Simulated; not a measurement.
```sh
dft run in.yaml --threads 2 --pin off --events-out ev --progress --plain --max-ram 4352MiB
```

```yaml
crystal:
  periodic: [false, false, false]
  atoms:
    - {symbol: O, position_ang: [-0.557841, 1.422251, -0.765857]}
    - {symbol: Al, position_ang: [1.521701, 0.214679, 0.798989]}
    - {symbol: C, position_ang: [-0.176847, 0.255743, -0.173460]}
    - {symbol: C, position_ang: [-0.911924, -0.862260, -0.227239]}
    - {symbol: H, position_ang: [-1.408434, 1.300561, -1.206920]}
    - {symbol: H, position_ang: [1.898422, -1.175135, 1.461783]}
    - {symbol: H, position_ang: [2.455324, 1.488630, 0.913502]}
    - {symbol: H, position_ang: [-0.566983, -1.765846, 0.259696]}
    - {symbol: H, position_ang: [-1.867683, -0.917698, -0.749406]}
basis:
  gaussian: {orbitals: def2-TZVPP}
hamiltonian: {xc: pbe, dispersion: d4}
```

Describe the molecule in this file.

It has 9 atoms: 2 carbon, 5 hydrogen, 1 aluminium and 1 oxygen (C₂H₅AlO). This geometry has Cs symmetry. All atoms lie on one plane. Coordination: 1 O bent; 1 Al trigonal planar; 2 C trigonal planar.

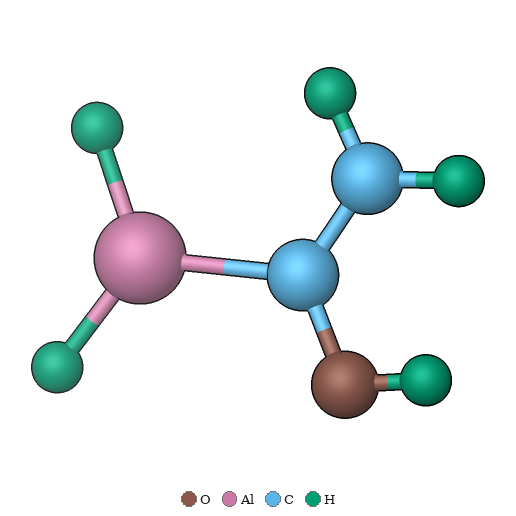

Timing: the PBE-D4/def2-TZVPP run behind this (9 atoms in its input) took 2.4 s (wall time) on 2 threads of Arm Neoverse V1. The host was shared with other jobs. The program was a development build.
